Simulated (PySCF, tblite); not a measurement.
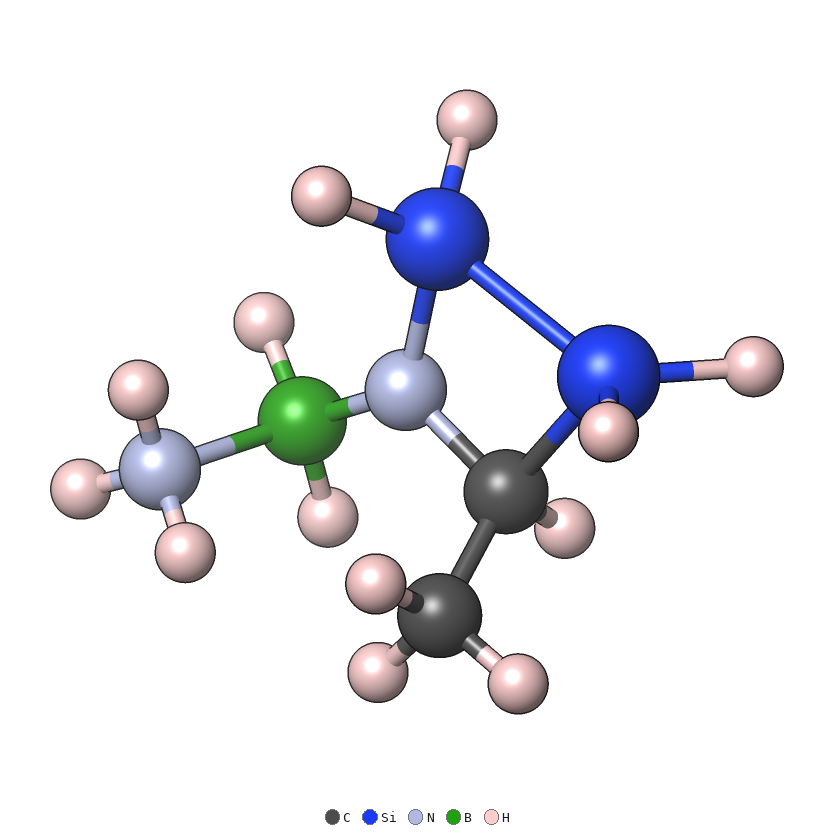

Rendered structure (ball-and-stick style).

The geometry was computed by an optimisation with GFN2-xTB. A GFN2-xTB frequency run at this geometry shows a minimum.

Question: Count the atoms of each element.

Answer: C₂H₁₃BN₂Si₂, 20 atoms: 2 carbon, 13 hydrogen, 1 boron, 2 nitrogen and 2 silicon.

Question: Which point group does it belong to?

Answer: C1.

Question: Name functional groups in it.

Answer: Among them: Si–H bond, Si–N bond, B–H bond.

The parts below concern this one geometry. Atoms keep their numbers from picture to picture.

Shape

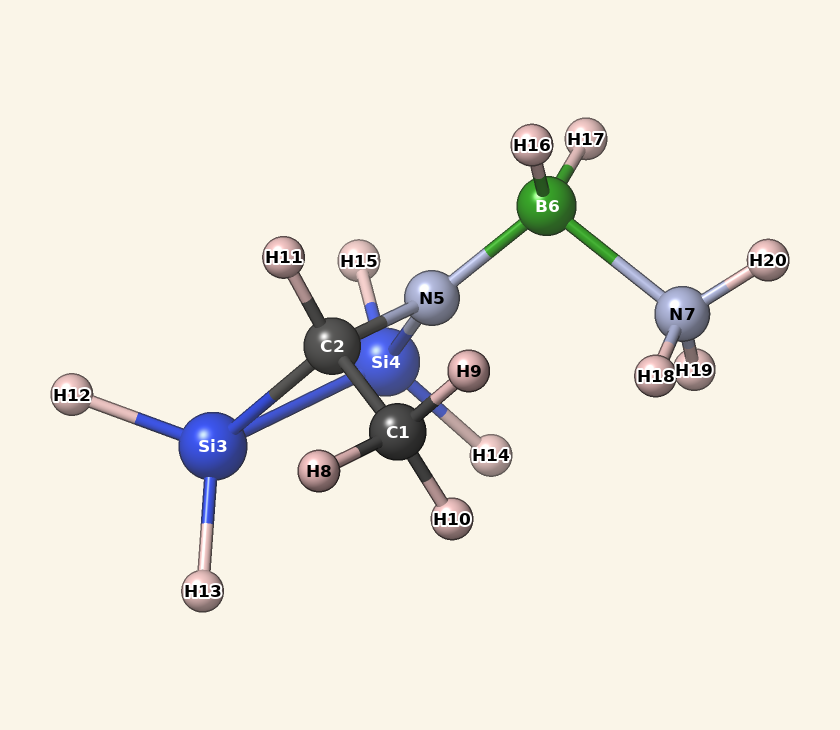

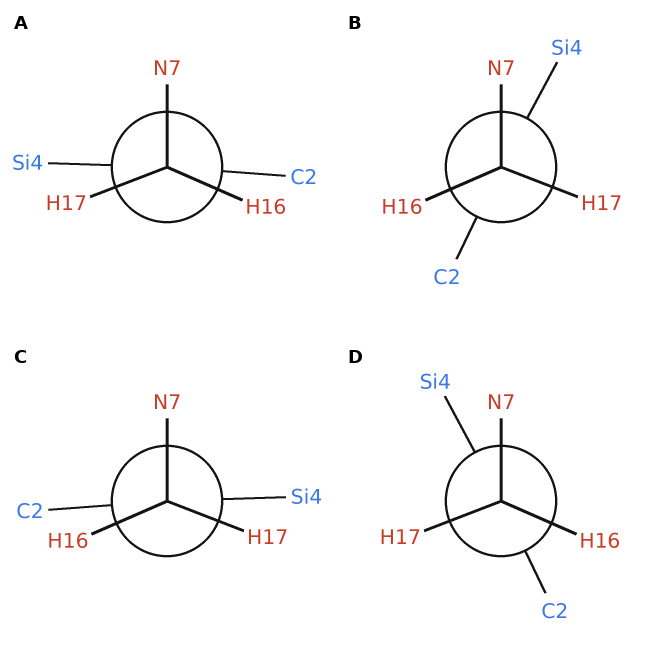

Distant atoms are faded towards the background colour. Bonds that would overlap in a projection are set slightly apart. A GFN2-xTB frequency run at this geometry shows a minimum.

Question: Which Newman projection shows the view along B6–N5, with B6 in front?

Answer: A. The torsion angle N7–B6–N5–Si4 is −88°, about perpendicular.

Electronic properties

A GFN2-xTB frequency run at this geometry shows a minimum. Method: PBE0/pcSseg-1, gas phase (PySCF 2.14.0).

What does the calculation give?

- dipole moment: 4.42 D
- HOMO energy (Kohn–Sham orbital): −6.05 eV
- LUMO energy (Kohn–Sham orbital): 0.14 eV
- HOMO–LUMO gap: 6.18 eV

Quadrupole coupling

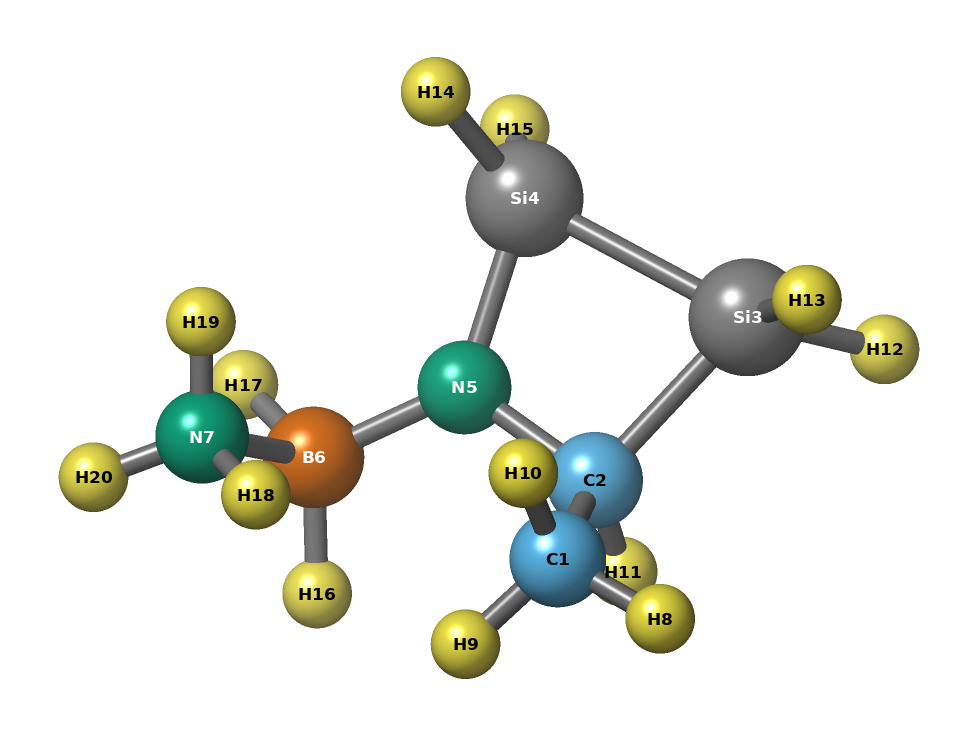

A GFN2-xTB frequency run at this geometry shows a minimum. Electric field gradients from the ground-state density, PBE0/pcSseg-1 (PySCF 2.14.0), non-relativistic apart from any core potentials.

Give the largest field-gradient component, the quadrupole coupling constant and the asymmetry for 14N at N5 (Q = 20.44 mb), 11B at B6 (Q = 40.59 mb), 14N at N7 (Q = 20.44 mb), 2H at H8 (Q = 2.86 mb), 2H at H9 (Q = 2.86 mb).

```
atom  V_zz (a.u.)  e²qQ/h (MHz)     η
  N5       −0.754         −3.62  0.79
  B6        0.281          2.68  0.32
  N7       −0.574         −2.76  0.05
  H8        0.315         0.212  0.01
  H9        0.311         0.209  0.02
```

Ring current

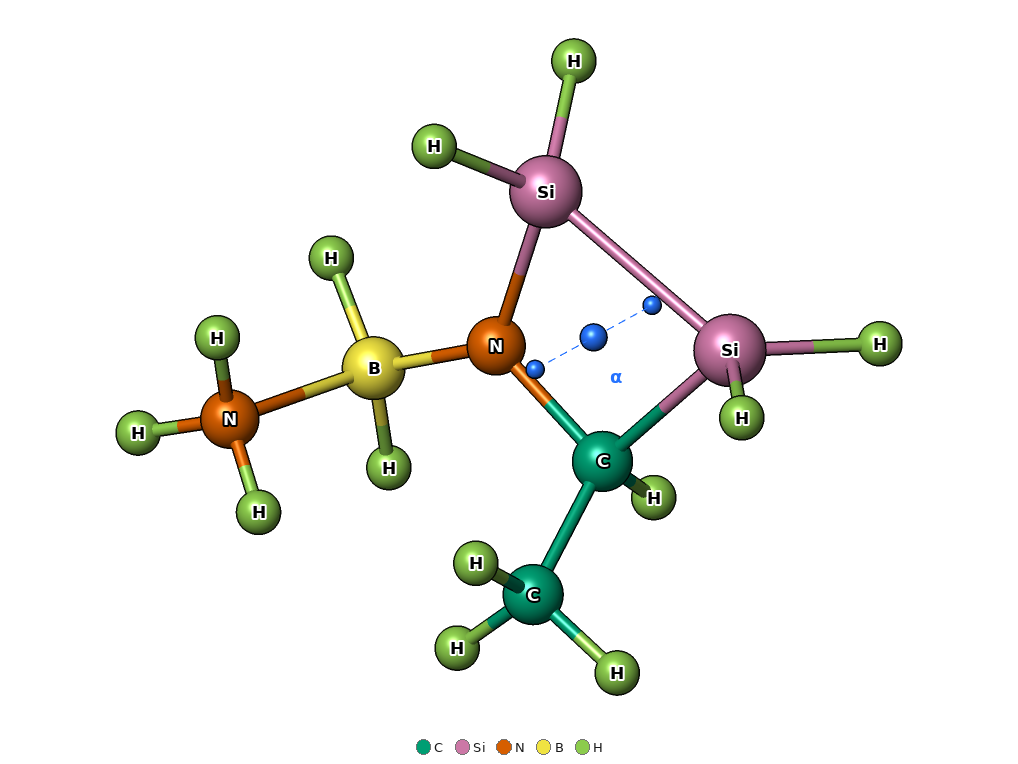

The small points mark where nucleus-independent chemical shifts (NICS) were computed: at the centre of each lettered ring and 1 Å above and below it. A GFN2-xTB frequency run at this geometry shows a minimum. Properties computed with GIAO PBE0/pcSseg-1 NMR shielding, non-relativistic, gas phase (PySCF 2.14.0).

Give NICS(0), NICS(1) and the out-of-plane component NICS(1)zz for each ring (means of the two sides).

```tsv
ring	members	NICS(0)	NICS(1)	NICS(1)zz
α	CNSi2	−1.6	−1.0	5.0
```

Values in ppm.

The geometry is semi-empirical. Around B, Si such bond lengths and angles can be off by a tenth of an ångström or more and by several degrees, and values that hang on the shape move with them.

Wall-clock times with 20 atoms in the input: PBE0/pcSseg-1 NMR shielding in PySCF, 73 s, on one thread of Arm Neoverse N1. The hosts were shared, so the times are rough.
